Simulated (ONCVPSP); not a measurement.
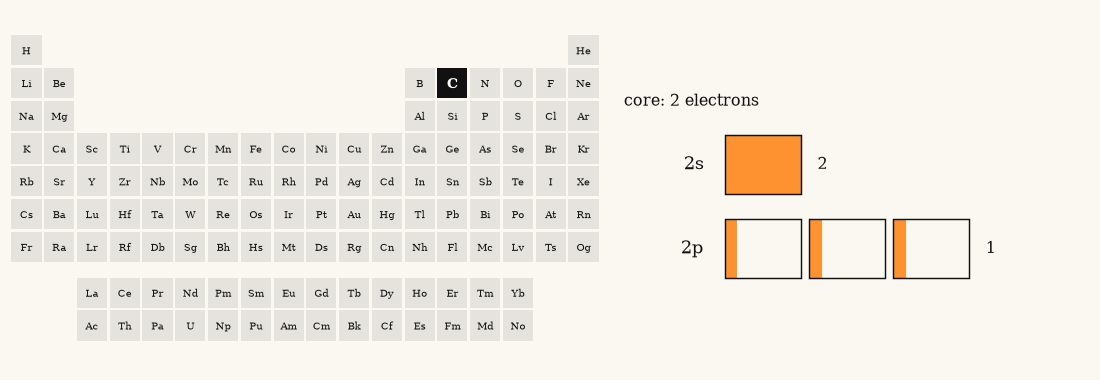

*Left, the place of carbon in the periodic table; right, the valence shells of the reference configuration: a box for each of the 2l + 1 orbitals, shaded by the share of the shell that is filled, with the electron count at the right.*

# Pseudopotential generation for C

System: carbon (C, Z = 6), core [He], reference valence 2s2 2p1 (an ion of charge +1), valence charge 4.
Method: ONCV potential, PBEsol, fully relativistic, made with ONCVPSP 4.0.1.

Input file:
```
# ATOM AND REFERENCE CONFIGURATION
# atsym  z   nc   nv     iexc    psfile
  C 6.00    1    2  -116133      upf
#
#   n    l    f
    1    0    2.00
    2    0    2.00
    2    1    1.00
#
# PSEUDOPOTENTIAL AND OPTIMIZATION
# lmax
    2
#
#   l,   rc,      ep,       ncon, nbas, qcut
    0    1.00    0.00    4    8    6.80
    1    2.35    0.00    4    8    6.90
    2    2.25    0.37    4    7    3.60
#
# LOCAL POTENTIAL
# lloc, lpopt,  rc(5),   dvloc0
    4    5    0.80    0.00
#
# VANDERBILT-KLEINMAN-BYLANDER PROJECTORs
# l, nproj, debl
    0    2    3.20
    1    1    3.80
    2    2    1.60
#
# MODEL CORE CHARGE
# icmod, fcfact, rcfact
    0    0.00    0.00
#
# LOG DERIVATIVE ANALYSIS
# epsh1, epsh2, depsh
   -2.00    5.00    0.02
#
# OUTPUT GRID
# rlmax, drl
    6.00    0.01
#
# TEST CONFIGURATIONS
# ncnf
    4
# nvcnf
#   n    l    f
    2
    2    0    2.00
    2    1    2.00
#
    2
    2    0    2.00
    2    1    0.00
#
    2
    2    0    1.00
    2    1    0.00
#
    2
    2    0    2.00
    2    1    1.50
#
```

Hardware: 1 CPU thread, shared host.

Run as:
```bash
oncvpspr.x < C.dat > C.out
```

Output (extracts):
```
ONCVPSP  (Optimized Norm-Conservinng Vanderbilt PSeudopotential)
relativistic version 4.0.1

#   n    l    f        energy (Ha)
    1    0    2.00    -1.0547673D+01
    2    0    2.00    -9.4150529D-01
    2    1    1.00    -6.2115617D-01    -6.2158248D-01

Reference configufation results
  iterations    23
  all-electron total energy (Ha)   -3.71968919D+01

Begin loop to  construct optimized pseudo wave functions
and semi-local pseudopoentials for all angular momenta

   Wellstate for l =  0  n =  4 kap= -1
     eigenvalue =   2.2585
     asymptotic potential =   2.7585
     half-point radius =  2.8239

Calculating optimized projector #   1

 for l=   0

    Fraction of norm inside rc  0.234539
    Optimizing pswf for qcut=   6.79 a_B^-1,  ecut=  23.07 Ha
    Residual kinetic energy error=  3.78D-04 Ha

    Energy error per electron        Cutoff
         Ha          eV             Ha
         0.01000     0.27211       13.43
         0.00100     0.02721       20.33
         0.00010     0.00272       40.32
         0.00001     0.00027      133.93

Calculating optimized projector #   2

 for l=   0

    Fraction of norm inside rc  0.063325
    Optimizing pswf for qcut=   6.79 a_B^-1,  ecut=  23.07 Ha
    Residual kinetic energy error=  9.39D-04 Ha

    Energy error per electron        Cutoff
         Ha          eV             Ha
         0.01000     0.27211       13.66
         0.00100     0.02721       23.03
         0.00010     0.00272      200.33
         0.00001     0.00027      241.10

Calculating optimized projector #   1

 for l=   1

    Fraction of norm inside rc  0.870095
    Optimizing pswf for qcut=   6.90 a_B^-1,  ecut=  23.78 Ha
    Residual kinetic energy error=  9.95D-09 Ha

    Energy error per electron        Cutoff
         Ha          eV             Ha
         0.01000     0.27211       10.12
         0.00100     0.02721       13.51
         0.00010     0.00272       16.37
         0.00001     0.00027       18.71

Calculating optimized projector #   1

 for l=   1

    Fraction of norm inside rc  0.870330
    Optimizing pswf for qcut=   6.90 a_B^-1,  ecut=  23.78 Ha
    Residual kinetic energy error=  9.98D-09 Ha

    Energy error per electron        Cutoff
         Ha          eV             Ha
         0.01000     0.27211       10.12
         0.00100     0.02721       13.52
         0.00010     0.00272       16.37
         0.00001     0.00027       18.72

   Wellstate for l =  2  n =  4 kap= -3
     eigenvalue =   0.3700
     asymptotic potential =   0.8700
     half-point radius =  6.9779

   Wellstate for l =  2  n =  5 kap= -3
     eigenvalue =   1.9700
     asymptotic potential =   2.4700
     half-point radius =  4.3380

Calculating optimized projector #   1

 for l=   2

    Fraction of norm inside rc  0.169665
    Optimizing pswf for qcut=   3.61 a_B^-1,  ecut=   6.50 Ha
    Residual kinetic energy error=  8.64D-04 Ha

    Energy error per electron        Cutoff
         Ha          eV             Ha
         0.01000     0.27211        3.65
         0.00100     0.02721        6.36
         0.00010     0.00272       21.74
         0.00001     0.00027       32.39

Calculating optimized projector #   2

 for l=   2

    Fraction of norm inside rc  0.172323
    Optimizing pswf for qcut=   3.61 a_B^-1,  ecut=   6.50 Ha
    Residual kinetic energy error=  1.83D-02 Ha

    Energy error per electron        Cutoff
         Ha          eV             Ha
         0.01000     0.27211        7.41
         0.00100     0.02721       11.35
         0.00010     0.00272       28.25
         0.00001     0.00027       38.61

   Wellstate for l =  2  n =  3 kap=  2
     eigenvalue =   0.3700

   Wellstate for l =  2  n =  5 kap=  2
     eigenvalue =   1.6346

Calculating optimized projector #   1

 for l=   2

    Fraction of norm inside rc  0.123630
    Optimizing pswf for qcut=   3.61 a_B^-1,  ecut=   6.50 Ha
    Residual kinetic energy error=  3.24D-04 Ha

    Energy error per electron        Cutoff
         Ha          eV             Ha
         0.01000     0.27211        2.64
         0.00100     0.02721        5.19
         0.00010     0.00272        9.94
         0.00001     0.00027       29.80

Calculating optimized projector #   2

 for l=   2

    Fraction of norm inside rc  0.172334
    Optimizing pswf for qcut=   3.61 a_B^-1,  ecut=   6.50 Ha
    Residual kinetic energy error=  1.95D-02 Ha

    Energy error per electron        Cutoff
         Ha          eV             Ha
         0.01000     0.27211        7.56
         0.00100     0.02721       11.96
         0.00010     0.00272       33.42
         0.00001     0.00027       42.00

Construct Vanderbilt / Kleinmman-Bylander projectors

B matrix Hermiticity error, ll=  0  kap= -1
   1   2   -1.2373D-04

  Orthonormal projector coefficients  1.0624E+01  2.6201E+00

B matrix Hermiticity error, ll=  2  kap= -3
   1   2    2.5011D-05

  Orthonormal projector coefficients -9.7911E+00 -1.6294E+00

B matrix Hermiticity error, ll=  2  kap=  2
   1   2   -2.1499D-05

  Orthonormal projector coefficients -1.2661E+01 -1.5732E+00

 Orthonormal scalar projector coefficients, l =  1
 -1.0774E+00 -8.5098E-07

 Orthonormal spin-orbit projector coefficients, l =  1
 -1.8949E-03  9.6766E-04

 Orthonormal scalar projector coefficients, l =  2
 -1.0928E+01 -1.6055E+00 -9.7476E-03 -2.6990E-03

 Orthonormal spin-orbit projector coefficients, l =  2
  1.2108E+00 -1.0784E-01  5.2381E-02 -2.9993E-02

Pseudoatom total energy   -4.927554

Diagnostic tests using Vanderbilt-Kleinman-Bylander pseudopotentials
  relativistic with J = L +/- 1/2 projectors

   l  kap   rcore       rmatch      e in        delta e    norm test   slope test

   0  -1   1.0051861   1.0357057  -0.9415053  -0.0000045   1.0000316   1.0000093
   0  -1   1.0051861   1.0357057   2.2584947   0.0000252   1.0002026   1.0002026

   1  -2   2.3504971   2.4218633  -0.6211562  -0.0000007   0.9999974   1.0000035
   1   1   2.3504971   2.4218633  -0.6215825  -0.0000002   0.9999993   1.0000000

   2  -3   2.2541035   2.3225430   0.3700000   0.0000051   0.9995030   0.9995030
   2   2   2.2541035   2.3225430   0.0345866   0.0000037   0.9999687   0.9999687
   2  -3   2.2541035   2.3225430   1.9700000   0.0000045   0.9998494   0.9998494
   2   2   2.2541035   2.3225430   1.9699560   0.0000044   0.9999082   0.9999082

Diagnostic tests using Vanderbilt-Kleinman-Bylander pseudopotentials
  relativistic with scalar and spin-orbit non-local projectors

   l  kap   rcore       rmatch      e in        delta e    norm test   slope test

   0  -1   1.0051861   1.0357057  -0.9415053  -0.0000045   1.0000316   1.0000093
   0  -1   1.0051861   1.0357057   2.2584947   0.0000252   1.0002026   1.0002026

   1  -2   2.3504971   2.4218633  -0.6211562  -0.0000006   0.9999972   1.0000036
   1   1   2.3504971   2.4218633  -0.6215825  -0.0000001   0.9999990   1.0000000

   2  -3   2.2541035   2.3225430   0.3700000   0.0000632   0.9994666   0.9994666
   2   2   2.2541035   2.3225430   0.0345866   0.0000918   1.0000199   1.0000199
   2  -3   2.2541035   2.3225430   1.9700000   0.0007595   0.9993926   0.9993926
   2   2   2.2541035   2.3225430   1.9699560   0.0007629   0.9994208   0.9994208

Ghost test for J = L + 1/2

 Testing for bound ghosts
   n   l    E NL Schr. Eq   E Basis Diag.   E Cutoff

   1   0       -0.941510       -0.884528    257.41

   2   1       -0.621157       -0.621113     40.34

 Testing for highly-localized positive-energy ghosts
       l    <radius>/rc     E Basis Diag.   E Cutoff

       2        0.409736        0.221209     50.29  WARNING - GHOST(+)

Ghost test for J = L - 1/2

 Testing for bound ghosts
   n   l    E NL Schr. Eq   E Basis Diag.   E Cutoff

   1   0       -0.941510       -0.884528    257.41

   2   1       -0.621583       -0.621539     40.34

       2                       -2.264996     50.29  WARNING - GHOST(-)

 Testing for highly-localized positive-energy ghosts
       l    <radius>/rc     E Basis Diag.   E Cutoff

Test configuration 0

   n   l kap    f        eae           eps        diff
   1   0  -1  2.0000  -10.54767327
   2   0  -1  2.0000   -0.94150529   -0.94150977   -4.48E-06
   2   1  -2  0.6667   -0.62115617   -0.62115689   -7.16E-07
   2   1   1  0.3333   -0.62158248   -0.62158272   -2.33E-07

    Total energies and differences
      AE_ref= -3.71968919E+01  AE_tst= -3.71968919E+01  dif=  0.00E+00
      PS_ref= -4.92755422E+00  PS_tst= -4.92755422E+00  dif=  7.11E-15
      PSP excitation error= -7.11E-15

Test configuration 1

   n   l kap    f        eae           eps        diff
   1   0  -1  2.0000   -9.99730422
   2   0  -1  2.0000   -0.50155713   -0.50085386    7.03E-04
   2   1  -2  1.3333   -0.19221804   -0.19353727   -1.32E-03
   2   1   1  0.6667   -0.19253698   -0.19386664   -1.33E-03

    Total energies and differences
      AE_ref= -3.71968919E+01  AE_tst= -3.75933674E+01  dif= -3.96E-01
      PS_ref= -4.92755422E+00  PS_tst= -5.32536864E+00  dif= -3.98E-01
      PSP excitation error=  1.34E-03

Test configuration 2

   n   l kap    f        eae           eps        diff
   1   0  -1  2.0000  -11.28597987
   2   0  -1  2.0000   -1.47649956   -1.46843374    8.07E-03
   2   1  -2  0.0000   -1.16020041   -1.16020041    0.00E+00
   2   1   1  0.0000   -1.16075593   -1.16075593    0.00E+00

    Total energies and differences
      AE_ref= -3.71968919E+01  AE_tst= -3.63142253E+01  dif=  8.83E-01
      PS_ref= -4.92755422E+00  PS_tst= -4.05107459E+00  dif=  8.76E-01
      PSP excitation error=  6.19E-03

Test configuration 3

   n   l kap    f        eae           eps        diff
   1   0  -1  2.0000  -12.14136363
   2   0  -1  1.0000   -2.05184912   -2.03708604    1.48E-02
   2   1  -2  0.0000   -1.75560064   -1.75560064    0.00E+00
   2   1   1  0.0000   -1.75629956   -1.75629956    0.00E+00

    Total energies and differences
      AE_ref= -3.71968919E+01  AE_tst= -3.45515869E+01  dif=  2.65E+00
      PS_ref= -4.92755422E+00  PS_tst= -2.29947593E+00  dif=  2.63E+00
      PSP excitation error=  1.72E-02

Test configuration 4

   n   l kap    f        eae           eps        diff
   1   0  -1  2.0000  -10.24735058
   2   0  -1  2.0000   -0.70770839   -0.70790215   -1.94E-04
   2   1  -2  1.0000   -0.39120771   -0.39288037   -1.67E-03
   2   1   1  0.5000   -0.39157785   -0.39325772   -1.68E-03

    Total energies and differences
      AE_ref= -3.71968919E+01  AE_tst= -3.74488470E+01  dif= -2.52E-01
      PS_ref= -4.92755422E+00  PS_tst= -5.18004371E+00  dif= -2.52E-01
      PSP excitation error=  5.34E-04
```

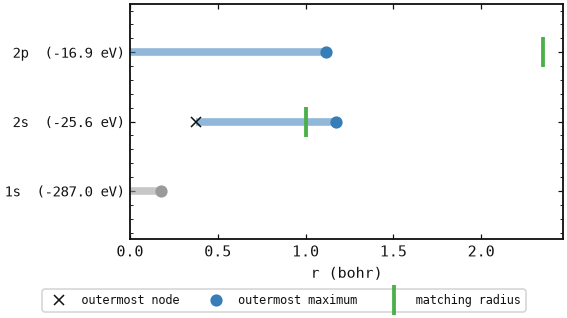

*Outer shells of the all-electron reference atom: each bar runs from the outermost node (or the nucleus) to the outermost maximum of u(r); the tick is the radius chosen for the pseudo-wave. Shells without a tick have no pseudo-wave of their own. Levels, nodes and maxima are from ld1.x, scalar-relativistic.*

- Radii against the shells: 2s: 1.00 bohr, between node and maximum; 2p: 2.35 bohr, outside the maximum.

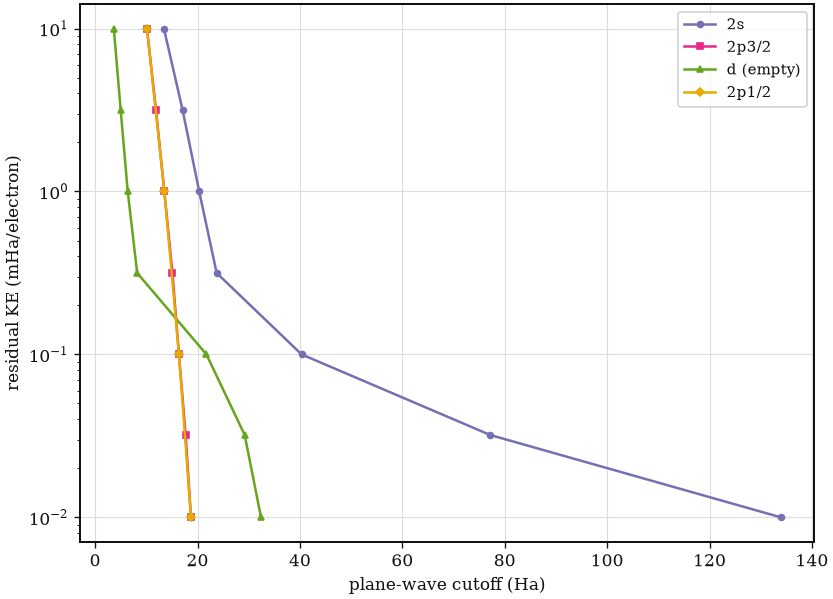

*Residual kinetic energy of the pseudo-waves (the first of each channel, and further valence shells) beyond the plane-wave cutoff, as the generator prints it.*

- Cutoffs for the occupied states: 20 Ha for 1 mHa and 40 Ha for 0.1 mHa per electron. The first is set by 2s.
- Cutoffs for 1 mHa per electron: 2s: 20 Ha; 2p1/2: 14 Ha; 2p3/2: 14 Ha; d (empty): 6.4 Ha.
- Hardest wave at 1 mHa per electron: 2s, with rc = 1.00 bohr and qcut = 6.8 1/bohr. The optimisation minimises, but can't always remove, the kinetic energy above qcut²/2 = 23.1 Ha, and a larger rc would as a rule soften the wave at some cost in transferability. The potential isn't sound: its ghost test gives GHOST(-) flagged for d3/2 at -61.6 eV; GHOST(+) flagged for d5/2 at 6.0 eV.

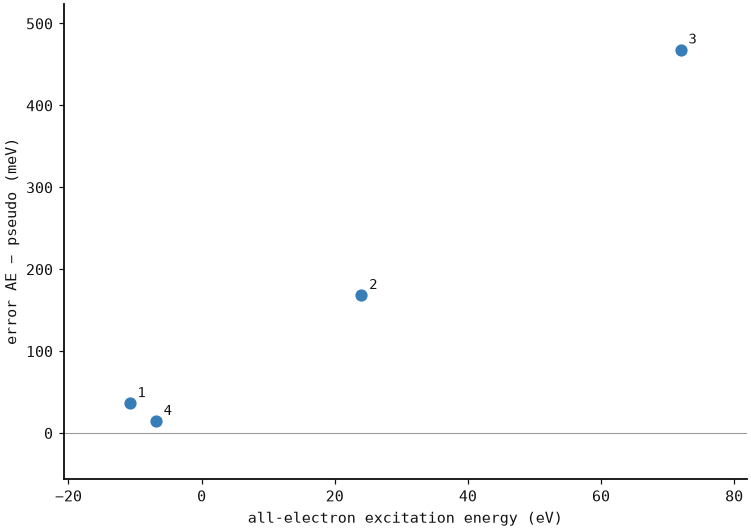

*Errors, all-electron minus pseudo, of the energies of valence configurations relative to the unpolarised reference 2s2 2p1. Points: 1 = 2s2 2p2; 2 = 2s2 2p0; 3 = 2s1 2p0; 4 = 2s2 2p1.5.*

- Worst configuration: 2s1 2p0 (charge +3): the error is +468 meV on an all-electron energy of +71.98 eV relative to the reference, or 0.65 %.
- Configurations within 10 meV and within 50 meV: 0 and 2 of 4.
- Errors in meV: 2s2 2p2: +36; 2s2 2p0: +168; 2s1 2p0: +468; 2s2 2p1.5: +15.

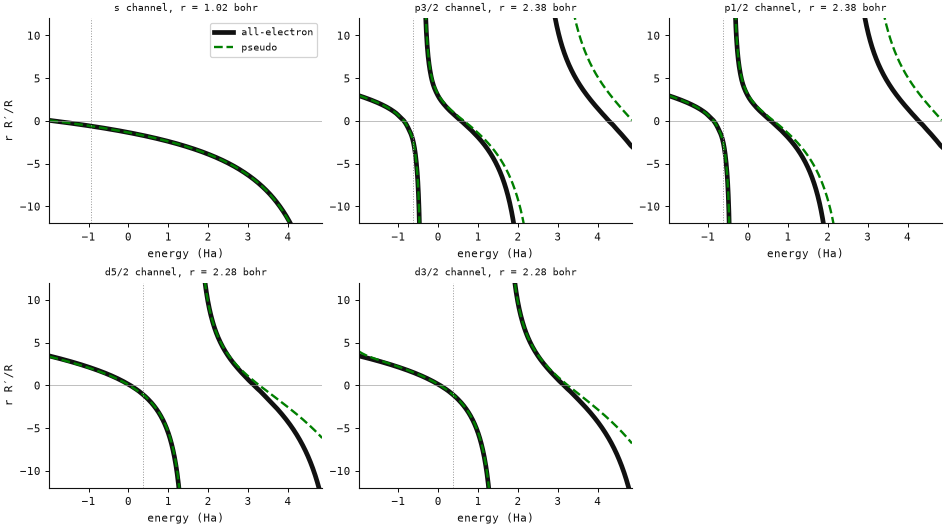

*Logarithmic derivatives r R′/R at the test radius against energy, all-electron atom (solid) and pseudo-atom (dashed). Here R(r) is the radial function. The dotted line marks the reference energy of the channel. Not drawn: f7/2: not judged; f5/2: not judged.*

- Zeros of the logarithmic derivative: s: all-electron -1.9 Ha, pseudo -1.9 Ha; p3/2: all-electron -0.9, 0.6 and 4.3 Ha, pseudo -0.9 and 0.6 Ha; p1/2: all-electron -0.9, 0.6 and 4.3 Ha, pseudo -0.9 and 0.6 Ha; d5/2: all-electron 0.0 and 3.2 Ha, pseudo 0.0 and 3.3 Ha; d3/2: all-electron 0.0 and 3.2 Ha, pseudo 0.0 and 3.3 Ha.
- Poles, where the radial function vanishes at the test radius: s: all-electron at no energy in the range, pseudo at no energy in the range; p3/2: all-electron at -0.4 and 2.4 Ha, pseudo at -0.4 and 2.8 Ha; p1/2: all-electron at -0.4 and 2.4 Ha, pseudo at -0.4 and 2.8 Ha; d5/2: all-electron at 1.6 Ha, pseudo at 1.6 Ha; d3/2: all-electron at 1.6 Ha, pseudo at 1.6 Ha.

Summary:

- outcome: generated, with a ghost state
- cutoffs needed: 20 Ha and 40 Ha (the cutoffs at which the residual kinetic energy of the hardest occupied pseudo-wave falls to 1 and 0.1 mHa per electron)
- ghost test: GHOST(-) flagged for d3/2 at -61.6 eV; GHOST(+) flagged for d5/2 at 6.0 eV
- largest excitation error: +468 meV (all-electron minus pseudo) for 2s1 2p0, out of 4 test configurations
- range over which the phases arctan(r R′/R) at the test radius agree within 0.05 rad (a looser test near the poles than one of phase shifts): s: over the whole range computed; p3/2: up to about 0.2 Ha; p1/2: up to about 0.2 Ha; d5/2: between about 0.3 and 2.8 Ha; d3/2: up to about 2.8 Ha; f7/2: not judged, local potential alone; f5/2: not judged, local potential alone
- wall time: 3.2 s

Remarks:

The potential has a bound ghost state, so it can't be used as it stands. An excitation error of 468 meV in its own tests makes this a poorly transferable potential.
